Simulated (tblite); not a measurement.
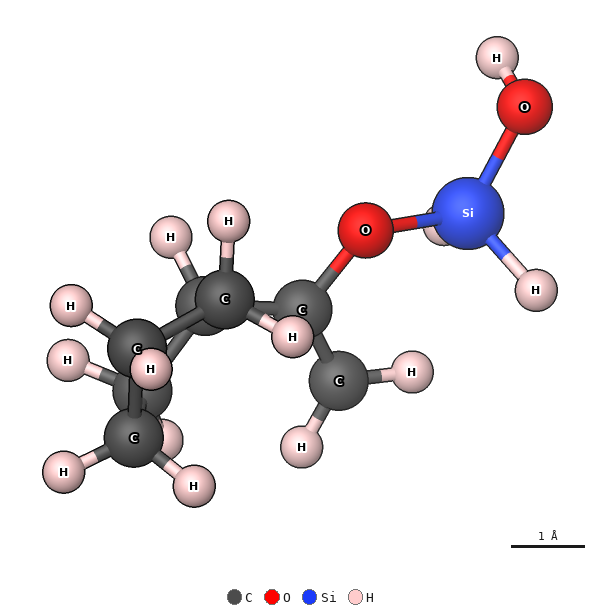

The input geometry (ball-and-stick view, seen at a tilt). Bond lengths as drawn: C–C 1.32 to 1.54 Å, C–H 1.08 to 1.13 Å, C–O 1.42 Å, H–O 0.99 Å, H–Si 1.44 to 1.50 Å and O–Si 1.71 to 1.72 Å.

Run report: C₇H₁₄O₂Si, geometry relaxation (part 1 of 2)

C₇H₁₄O₂Si, SMILES C=C(O[SiH2]O)C1CCCC1, computed with GFN2-xTB geometry optimisation, gas phase (tblite 0.8.0).

It belongs to a series of runs on one base structure; here: H on C replaced by cPent.

What the program printed
```
step      E/eV     max force
  0    -872.12251    2.695
  1    -872.55904    1.669
  2    -872.74271    0.810
  3    -872.82974    0.963
  4    -872.89185    0.757
  5    -872.93761    0.537
  6    -872.96638    0.581
  7    -873.00307    0.402
  8    -873.02235    0.376
  9    -873.03795    0.260
 10    -873.05325    0.330
 11    -873.07125    0.427
 12    -873.08954    0.307
 13    -873.10290    0.204
 14    -873.11199    0.231
 15    -873.12193    0.338
 16    -873.13376    0.328
 17    -873.14477    0.279
 18    -873.15353    0.186
 19    -873.16090    0.206
 20    -873.16804    0.245
 21    -873.17502    0.191
 22    -873.18131    0.184
 23    -873.18769    0.174
 24    -873.19529    0.242
 25    -873.20308    0.218
 26    -873.20961    0.146
 27    -873.21509    0.142
 28    -873.22052    0.184
 29    -873.22633    0.183
 30    -873.23234    0.166
 31    -873.23743    0.141
 32    -873.24143    0.164
 33    -873.24494    0.169
 34    -873.24843    0.130
 35    -873.25198    0.145
 36    -873.25635    0.195
 37    -873.26088    0.202
 38    -873.26725    0.182
 39    -873.27005    0.129
 40    -873.27319    0.175
 41    -873.27579    0.177
 42    -873.27847    0.177
 43    -873.28080    0.082
 44    -873.28240    0.118
 45    -873.28381    0.087
 46    -873.28508    0.073
 47    -873.28637    0.063
 48    -873.28703    0.057
 49    -873.28750    0.041
 50    -873.28782    0.035
 51    -873.28813    0.050
 52    -873.28845    0.041
 53    -873.28883    0.044
 54    -873.28913    0.041
 55    -873.28940    0.032
 56    -873.28964    0.040
 57    -873.28991    0.039
 58    -873.29024    0.039
 59    -873.29061    0.044
 60    -873.29095    0.040
 61    -873.29124    0.041
 62    -873.29150    0.041
 63    -873.29176    0.036
 64    -873.29199    0.040
 65    -873.29222    0.036
 66    -873.29252    0.038
 67    -873.29295    0.048
 68    -873.29344    0.056
 69    -873.29388    0.049
 70    -873.29421    0.075
 71    -873.29381    0.223
 72    -873.29474    0.046
 73    -873.29500    0.054
 74    -873.29563    0.081
 75    -873.29587    0.036
 76    -873.29612    0.065
 77    -873.29634    0.033
 78    -873.29655    0.030
 79    -873.29681    0.030
 80    -873.29696    0.037
 81    -873.29720    0.042
 82    -873.29748    0.035
 83    -873.29780    0.078
 84    -873.29816    0.032
 85    -873.29838    0.037
 86    -873.29853    0.026
 87    -873.29877    0.039
 88    -873.29902    0.030
 89    -873.29918    0.060
 90    -873.29937    0.027
 91    -873.29955    0.028
 92    -873.30011    0.039
 93    -873.30046    0.043
 94    -873.30091    0.060
 95    -873.30135    0.063
 96    -873.30189    0.126
 97    -873.30111    0.201
 98    -873.30270    0.153
 99    -873.30303    0.040
100    -873.30336    0.048
101    -873.30389    0.172
102    -873.30427    0.036
103    -873.30452    0.029
104    -873.30500    0.063
105    -873.30515    0.029
106    -873.30537    0.027
107    -873.30558    0.024
108    -873.30572    0.023
109    -873.30586    0.028
110    -873.30598    0.028
111    -873.30608    0.021
112    -873.30618    0.035
113    -873.30628    0.020
114    -873.30639    0.020
115    -873.30650    0.020
116    -873.30658    0.020
117    -873.30669    0.019
118    -873.30679    0.016
119    -873.30690    0.020
120    -873.30700    0.021
121    -873.30709    0.029
122    -873.30718    0.032
123    -873.30728    0.034
124    -873.30738    0.028
125    -873.30747    0.028
126    -873.30756    0.026
127    -873.30764    0.021
128    -873.30771    0.016
129    -873.30778    0.016
130    -873.30784    0.014
131    -873.30788    0.016
132    -873.30792    0.013
133    -873.30796    0.013
134    -873.30799    0.010
135    -873.30802    0.010
```

Trajectory as extended XYZ (Å, eV, eV/Å), 20 of the 136 frames kept, from step=0 to step=135
```
24
Properties=species:S:1:pos:R:3:forces:R:3 step=0 energy=-872.12251
C     1.0362   -1.4539   -0.5794    0.2930  -0.8900  -0.1860
C     0.7203   -0.2085   -0.2844    2.3810  -0.1740   0.2450
O     1.7563    0.5426    0.3292    0.4900  -0.4570  -0.8980
Si    3.4036    0.0361    0.2880   -0.8030   0.9130   2.0750
O     4.4637    1.1975    0.9564   -1.2290  -0.6290  -2.3150
C    -0.5840    0.4452   -0.5078    2.1470   1.2590   0.5140
C    -1.0632    0.8200    0.9017    0.5780   1.3310  -0.1390
C    -2.5489    0.7515    0.7296   -0.4150  -1.0010   1.0430
C    -2.6585   -0.5868   -0.0338   -0.8740   0.5960   0.1940
C    -1.6357   -0.3852   -1.1393   -1.9430   0.4560  -1.3170
H     2.0460   -1.7793   -0.3375   -0.7840  -0.3080  -0.2430
H     0.3745   -2.1747   -1.0358    0.1330   0.2080   0.1260
H     3.7511   -0.3439   -1.0549    0.2190   0.1750  -0.4100
H     3.4572   -1.1292    1.2321    0.2720   0.6920  -0.2620
H     4.7480    1.7901    0.2198   -0.2120  -0.5060   1.2680
H    -0.3860    1.3821   -1.0833   -0.1600  -0.5020   0.2520
H    -0.6816    1.8422    1.0973   -0.2000  -0.5900   0.4460
H    -0.6842    0.1010    1.6527   -0.2790   0.4730  -0.3440
H    -2.9368    1.5656    0.1040    0.0500  -0.1980   0.4160
H    -3.0256    0.6940    1.7282   -0.1950   0.2690  -0.6700
H    -3.6922   -0.6469   -0.3937    0.2590  -0.6050  -0.0670
H    -2.3839   -1.4322    0.5959   -0.2210   0.0780   0.0410
H    -2.1586    0.2943   -1.8707    0.5030  -0.8640   0.1190
H    -1.3294   -1.3021   -1.6423   -0.0100   0.2750   0.1130
24
Properties=species:S:1:pos:R:3:forces:R:3 step=7 energy=-873.00307
C     1.0691   -1.5147   -0.5923   -0.1050  -0.1730  -0.0850
C     0.8161   -0.2431   -0.3258    0.1210  -0.0060   0.1320
O     1.7917    0.5512    0.2231    0.1860  -0.2830  -0.2160
Si    3.3526    0.0227    0.3063   -0.1250   0.2340   0.2650
O     4.3402    1.1699    0.8695   -0.0720   0.1260   0.0810
C    -0.5064    0.4665   -0.4985    0.1120   0.0020   0.1340
C    -1.0389    0.8733    0.8963   -0.1090  -0.0510   0.0670
C    -2.5526    0.7311    0.7705   -0.0810   0.0490  -0.0420
C    -2.6861   -0.5592   -0.0338   -0.0360   0.0450   0.0900
C    -1.6568   -0.3330   -1.1443   -0.1430  -0.1100   0.0180
H     2.0352   -1.9372   -0.3719   -0.2800  -0.0570  -0.1330
H     0.3443   -2.1691   -1.0341   -0.0380  -0.0300   0.0480
H     3.7627   -0.3063   -1.0408    0.1360  -0.1330  -0.3420
H     3.5115   -1.0602    1.2745    0.0160   0.1790   0.0190
H     4.7399    1.8096    0.2864   -0.1280   0.0260   0.0780
H    -0.3354    1.3712   -1.0865    0.1450   0.0370  -0.0100
H    -0.7031    1.8666    1.1949   -0.0890  -0.0510  -0.0500
H    -0.6856    0.1567    1.6393    0.0790   0.0190   0.0290
H    -2.9517    1.5526    0.1749   -0.0460   0.0940   0.0330
H    -3.0753    0.7166    1.7269    0.1020  -0.0750   0.0040
H    -3.6966   -0.7320   -0.4131    0.1240   0.1010  -0.0360
H    -2.4189   -1.4161    0.5883    0.0920   0.0370  -0.0410
H    -2.1226    0.2617   -1.9275    0.0100   0.1450  -0.0600
H    -1.3450   -1.2590   -1.6100    0.1280  -0.1270   0.0190
24
Properties=species:S:1:pos:R:3:forces:R:3 step=14 energy=-873.11199
C     1.0051   -1.5837   -0.6173    0.0210  -0.0780   0.0330
C     0.8203   -0.3027   -0.3325   -0.0680  -0.0480  -0.0760
O     1.8344    0.4875    0.1168   -0.1290  -0.0820   0.0380
Si    3.3966    0.0342    0.2714   -0.1470   0.0320   0.1290
O     4.2517    1.2472    0.9087   -0.0280   0.0230  -0.1500
C    -0.4806    0.4537   -0.4766   -0.0400   0.0510   0.0100
C    -1.0429    0.8743    0.9040    0.0360   0.0530   0.0700
C    -2.5587    0.7395    0.7779    0.0430  -0.0370   0.0220
C    -2.6792   -0.5354   -0.0443    0.0020   0.0030   0.0000
C    -1.6382   -0.3181   -1.1433   -0.0720  -0.0120  -0.0100
H     1.9556   -2.0525   -0.4525    0.0610  -0.0030  -0.0390
H     0.2440   -2.2211   -1.0215   -0.0690   0.0310   0.1270
H     3.8256   -0.3322   -1.0719    0.2240  -0.0390  -0.0430
H     3.5415   -0.9566    1.3185    0.0340  -0.1590   0.0460
H     4.6753    1.8774    0.3371   -0.0260   0.1920   0.0250
H    -0.2467    1.3489   -1.0584   -0.0170   0.0660  -0.0210
H    -0.7507    1.8766    1.2031    0.1350   0.0910  -0.0800
H    -0.6698    0.1821    1.6593   -0.0410  -0.0370   0.0570
H    -2.9767    1.5869    0.2271    0.0570  -0.0580   0.0200
H    -3.0554    0.6851    1.7468    0.0330  -0.0480  -0.0190
H    -3.6784   -0.7120   -0.4428    0.0350   0.0240   0.0160
H    -2.3876   -1.3858    0.5753   -0.0670  -0.0190  -0.0360
H    -2.0792    0.2860   -1.9374    0.0540   0.0150  -0.0100
H    -1.3175   -1.2596   -1.5753   -0.0330   0.0380  -0.1090
24
Properties=species:S:1:pos:R:3:forces:R:3 step=21 energy=-873.17502
C     0.9471   -1.6529   -0.6208   -0.0050   0.0300   0.0610
C     0.8007   -0.3655   -0.3426    0.0080   0.0070  -0.0760
O     1.8391    0.4035    0.0635    0.0080   0.1270   0.0050
Si    3.4084    0.0298    0.2666    0.1560   0.0120  -0.0500
O     4.1637    1.3226    0.8698    0.0090   0.0340   0.1080
C    -0.4696    0.4414   -0.4676   -0.0600   0.0040  -0.0260
C    -1.0224    0.8809    0.9145    0.0450  -0.0040  -0.0280
C    -2.5383    0.7380    0.7971    0.0340  -0.0970  -0.0200
C    -2.6705   -0.5189   -0.0531    0.0100  -0.0200  -0.1470
C    -1.6357   -0.2963   -1.1577    0.0220   0.0530  -0.0100
H     1.9048   -2.1268   -0.5331    0.0600  -0.0370   0.0530
H     0.1359   -2.2748   -0.9366   -0.0310  -0.0610   0.0280
H     3.9740   -0.3578   -1.0300    0.0080  -0.0010   0.0640
H     3.5736   -0.9376    1.3383    0.0220  -0.0460   0.0150
H     4.5785    2.0234    0.3768   -0.1620  -0.0500  -0.0890
H    -0.2047    1.3431   -1.0347   -0.0070  -0.1020   0.0120
H    -0.7130    1.8939    1.1659    0.0120  -0.0160   0.0200
H    -0.6618    0.2098    1.6958    0.0730  -0.0050  -0.0450
H    -2.9669    1.5941    0.2703    0.0140  -0.0450   0.0590
H    -3.0230    0.6339    1.7675    0.0070   0.0770  -0.0150
H    -3.6693   -0.6712   -0.4562   -0.0690   0.0130   0.0260
H    -2.3960   -1.3920    0.5454   -0.0280   0.0570  -0.0720
H    -2.0469    0.3321   -1.9543   -0.0330  -0.0530   0.1580
H    -1.3191   -1.2328   -1.6124   -0.0930   0.1230  -0.0320
24
Properties=species:S:1:pos:R:3:forces:R:3 step=28 energy=-873.22052
C     0.9300   -1.6942   -0.5879   -0.0020   0.0400   0.0100
C     0.8148   -0.3931   -0.3621   -0.0700  -0.0170   0.0200
O     1.8677    0.3831    0.0038    0.0120  -0.0320  -0.0610
Si    3.4349    0.0354    0.2851    0.0910  -0.0700  -0.0930
O     4.1153    1.3726    0.8971   -0.0320  -0.1000  -0.1220
C    -0.4552    0.4230   -0.4761   -0.0640   0.0290  -0.0830
C    -0.9901    0.8674    0.9109    0.0180  -0.0150  -0.0600
C    -2.5098    0.7199    0.8105    0.0000  -0.0010   0.0230
C    -2.6834   -0.5097   -0.0728    0.1050  -0.0320  -0.0330
C    -1.6496   -0.2697   -1.1725    0.0300   0.0520  -0.0640
H     1.8838   -2.1847   -0.5357    0.0340   0.0020   0.1020
H     0.0900   -2.3128   -0.8359   -0.0060   0.0240  -0.0100
H     4.0904   -0.3715   -0.9715   -0.1030   0.0850   0.1260
H     3.6096   -0.9499    1.3428   -0.0360   0.0700   0.0290
H     4.3872    2.0943    0.3364   -0.0940   0.0020   0.0470
H    -0.1788    1.3174   -1.0454    0.0170  -0.0170   0.0090
H    -0.6822    1.8857    1.1503   -0.0420  -0.0460  -0.0130
H    -0.5949    0.2135    1.6903   -0.0470  -0.0510  -0.0430
H    -2.9462    1.5856    0.3116    0.0450   0.0680  -0.0440
H    -2.9907    0.6245    1.7812    0.0380  -0.0730   0.0850
H    -3.6969   -0.6290   -0.4606    0.0870   0.0670   0.0130
H    -2.4208   -1.4080    0.4839   -0.0060  -0.0480   0.0800
H    -2.0765    0.4015   -1.9213    0.0530   0.0330   0.0410
H    -1.3601   -1.1815   -1.6900   -0.0290   0.0290   0.0390
24
Properties=species:S:1:pos:R:3:forces:R:3 step=36 energy=-873.25635
C     0.8928   -1.7417   -0.5406    0.0180  -0.0430   0.0340
C     0.8151   -0.4287   -0.3955   -0.0060  -0.0260   0.0340
O     1.8964    0.3372   -0.1077    0.0080  -0.0090   0.0550
Si    3.4451    0.0134    0.2794    0.1030  -0.0210  -0.0620
O     4.0536    1.3934    0.8639    0.0080  -0.1440   0.1030
C    -0.4304    0.4177   -0.5039   -0.0180   0.0180  -0.0920
C    -0.9504    0.8432    0.8907    0.1600   0.0270   0.0130
C    -2.4660    0.6978    0.8270    0.0590   0.0860   0.0770
C    -2.6623   -0.4965   -0.0893   -0.0230   0.0100  -0.0150
C    -1.6469   -0.2249   -1.1951   -0.0230  -0.0030  -0.0670
H     1.8344   -2.2497   -0.4530    0.0670  -0.0100   0.0360
H     0.0374   -2.3530   -0.7389   -0.1070  -0.0030  -0.0230
H     4.1831   -0.3692   -0.9334   -0.1230  -0.0530   0.0760
H     3.6111   -0.9032    1.4024   -0.0720   0.0770  -0.0930
H     4.0845    2.1820    0.3366   -0.0400   0.1750  -0.0750
H    -0.1206    1.3037   -1.0653   -0.0320   0.0710   0.0090
H    -0.6505    1.8568    1.1408    0.0630   0.0760   0.0300
H    -0.5434    0.1779    1.6489    0.0370  -0.0940   0.0700
H    -2.8999    1.5856    0.3705   -0.0780   0.0740  -0.0330
H    -2.9053    0.5671    1.8115   -0.0580  -0.0370   0.0870
H    -3.6769   -0.5611   -0.4709   -0.1110  -0.0480  -0.0640
H    -2.4354   -1.4177    0.4444    0.0910  -0.0630  -0.0100
H    -2.0752    0.5032   -1.8845   -0.0160   0.0010  -0.0590
H    -1.4021   -1.1137   -1.7662    0.0910  -0.0610  -0.0300
24
Properties=species:S:1:pos:R:3:forces:R:3 step=43 energy=-873.28080
C     0.8746   -1.7588   -0.5024   -0.0100   0.0460  -0.0130
C     0.8105   -0.4389   -0.4081    0.0110   0.0480   0.0500
O     1.8924    0.3236   -0.1161   -0.0120   0.0730  -0.0190
Si    3.4442    0.0134    0.2650   -0.0420  -0.0010   0.0260
O     4.0555    1.4013    0.8274   -0.0180  -0.0120  -0.0210
C    -0.4227    0.4286   -0.5262    0.0190  -0.0210  -0.0280
C    -0.9168    0.8340    0.8873    0.0600  -0.0370  -0.0320
C    -2.4382    0.6951    0.8381    0.0630   0.0420   0.0250
C    -2.6454   -0.4854   -0.1050   -0.0220   0.0150   0.0590
C    -1.6419   -0.2035   -1.2209   -0.0150  -0.0020   0.0140
H     1.8141   -2.2668   -0.3661   -0.0760  -0.0040  -0.0210
H     0.0110   -2.3589   -0.7155    0.0210   0.0080   0.0260
H     4.1560   -0.4134   -0.9389   -0.0180  -0.0510  -0.0010
H     3.5618   -0.8679    1.4131    0.0420  -0.0440   0.0100
H     3.9282    2.2220    0.3609   -0.0190   0.0420  -0.0060
H    -0.1175    1.3258   -1.0728    0.0410  -0.0060   0.0080
H    -0.5822    1.8354    1.1568   -0.0800  -0.0130  -0.0100
H    -0.5087    0.1412    1.6248   -0.0070  -0.0290   0.0010
H    -2.8885    1.5920    0.4093    0.0110   0.0100  -0.0020
H    -2.8646    0.5368    1.8279   -0.0170  -0.0260  -0.0210
H    -3.6672   -0.5566   -0.4732   -0.0320   0.0140  -0.0260
H    -2.4044   -1.4142    0.4110    0.0690  -0.0370  -0.0070
H    -2.0781    0.5235   -1.9076    0.0200   0.0030  -0.0240
H    -1.3837   -1.0885   -1.7965    0.0100  -0.0170   0.0130
24
Properties=species:S:1:pos:R:3:forces:R:3 step=50 energy=-873.28782
C     0.8624   -1.7558   -0.4806   -0.0020  -0.0010  -0.0060
C     0.8116   -0.4344   -0.4131    0.0130   0.0020   0.0110
O     1.8902    0.3350   -0.1305    0.0090  -0.0100  -0.0020
Si    3.4356    0.0131    0.2664   -0.0020   0.0020   0.0130
O     4.0425    1.4174    0.7920    0.0080   0.0040  -0.0040
C    -0.4166    0.4337   -0.5391    0.0200  -0.0010  -0.0010
C    -0.8969    0.8207    0.8832   -0.0020   0.0010  -0.0130
C    -2.4171    0.6879    0.8447    0.0020   0.0130   0.0090
C    -2.6349   -0.4793   -0.1121    0.0020   0.0040   0.0120
C    -1.6394   -0.1899   -1.2334    0.0160   0.0040   0.0010
H     1.7878   -2.2819   -0.3290    0.0030   0.0230  -0.0170
H    -0.0061   -2.3517   -0.6826   -0.0220   0.0260   0.0070
H     4.1420   -0.4539   -0.9246    0.0070  -0.0280  -0.0190
H     3.5572   -0.8662    1.4184    0.0120   0.0050   0.0070
H     3.8227    2.2454    0.3734   -0.0180  -0.0220  -0.0060
H    -0.1007    1.3314   -1.0781   -0.0100   0.0140   0.0050
H    -0.5669    1.8206    1.1600   -0.0200  -0.0100   0.0260
H    -0.4853    0.1139    1.6067   -0.0050   0.0290  -0.0070
H    -2.8654    1.5942    0.4339   -0.0040  -0.0070  -0.0170
H    -2.8410    0.5144    1.8326   -0.0040  -0.0180   0.0020
H    -3.6611   -0.5436   -0.4709   -0.0020  -0.0180  -0.0090
H    -2.3768   -1.4151    0.3845   -0.0150  -0.0100   0.0130
H    -2.0736    0.5385   -1.9195    0.0070   0.0130  -0.0080
H    -1.3821   -1.0746   -1.8103    0.0060  -0.0180   0.0020
24
Properties=species:S:1:pos:R:3:forces:R:3 step=57 energy=-873.28991
C     0.8614   -1.7434   -0.4851    0.0000   0.0000   0.0020
C     0.8139   -0.4229   -0.4082    0.0200   0.0030  -0.0030
O     1.8940    0.3418   -0.1212    0.0110   0.0070  -0.0070
Si    3.4397    0.0076    0.2669   -0.0110  -0.0040   0.0120
O     4.0536    1.4116    0.7862    0.0050   0.0050  -0.0380
C    -0.4163    0.4406   -0.5356    0.0150   0.0150   0.0280
C    -0.9014    0.8249    0.8850   -0.0240   0.0010   0.0270
C    -2.4206    0.6866    0.8418   -0.0240   0.0040   0.0080
C    -2.6326   -0.4829   -0.1123    0.0040  -0.0050   0.0010
C    -1.6338   -0.1936   -1.2309    0.0230   0.0050  -0.0020
H     1.7876   -2.2703   -0.3452   -0.0050  -0.0080   0.0010
H    -0.0144   -2.3299   -0.6813    0.0040  -0.0150  -0.0050
H     4.1284   -0.4777   -0.9283    0.0150  -0.0020  -0.0040
H     3.5671   -0.8697    1.4202    0.0020   0.0090   0.0050
H     3.8229    2.2372    0.3674   -0.0060  -0.0320   0.0080
H    -0.1062    1.3410   -1.0732   -0.0040   0.0110  -0.0060
H    -0.5797    1.8242    1.1729   -0.0030   0.0080  -0.0200
H    -0.4889    0.1203    1.6089   -0.0030  -0.0090   0.0050
H    -2.8692    1.5900    0.4257   -0.0150   0.0040  -0.0020
H    -2.8478    0.5101    1.8275   -0.0080   0.0070   0.0140
H    -3.6572   -0.5561   -0.4740   -0.0010   0.0100  -0.0120
H    -2.3755   -1.4159    0.3905    0.0090  -0.0130  -0.0020
H    -2.0633    0.5285   -1.9264   -0.0270   0.0100   0.0060
H    -1.3733   -1.0825   -1.7992    0.0250  -0.0110  -0.0130
24
Properties=species:S:1:pos:R:3:forces:R:3 step=64 energy=-873.29199
C     0.8559   -1.7338   -0.4809    0.0070  -0.0060   0.0020
C     0.8181   -0.4126   -0.4056   -0.0060  -0.0030  -0.0040
O     1.9038    0.3459   -0.1253    0.0040  -0.0140   0.0020
Si    3.4463   -0.0046    0.2651    0.0040   0.0030  -0.0070
O     4.0699    1.4070    0.7509    0.0140   0.0160  -0.0190
C    -0.4124    0.4521   -0.5297   -0.0120   0.0030   0.0180
C    -0.9062    0.8278    0.8905   -0.0110   0.0060   0.0170
C    -2.4252    0.6818    0.8441   -0.0020  -0.0100  -0.0230
C    -2.6247   -0.4868   -0.1158   -0.0120  -0.0100   0.0040
C    -1.6223   -0.1896   -1.2303   -0.0250   0.0050   0.0100
H     1.7784   -2.2687   -0.3478    0.0100   0.0010   0.0110
H    -0.0239   -2.3170   -0.6707    0.0080   0.0000  -0.0020
H     4.1307   -0.5102   -0.9251    0.0030  -0.0080   0.0110
H     3.5735   -0.8645    1.4327   -0.0160   0.0040  -0.0160
H     3.7780    2.2274    0.3618    0.0040  -0.0080   0.0020
H    -0.1102    1.3572   -1.0645    0.0230  -0.0080   0.0080
H    -0.5883    1.8280    1.1786   -0.0090   0.0120   0.0100
H    -0.4934    0.1215    1.6126    0.0030   0.0030   0.0100
H    -2.8795    1.5825    0.4272    0.0010  -0.0040   0.0070
H    -2.8543    0.5032    1.8302    0.0120  -0.0050  -0.0380
H    -3.6464   -0.5594   -0.4866   -0.0020  -0.0090   0.0030
H    -2.3684   -1.4215    0.3844    0.0040  -0.0030   0.0020
H    -2.0626    0.5287   -1.9232    0.0150   0.0170  -0.0100
H    -1.3485   -1.0745   -1.8005   -0.0150   0.0180   0.0050
```

Cost: the GFN2-xTB geometry optimisation behind this (24 atoms in its input) needed 4.2 s (wall time) on one thread of Intel Xeon at 2.5 GHz, with a peak memory of 0.18 GiB. The host was shared with other jobs.
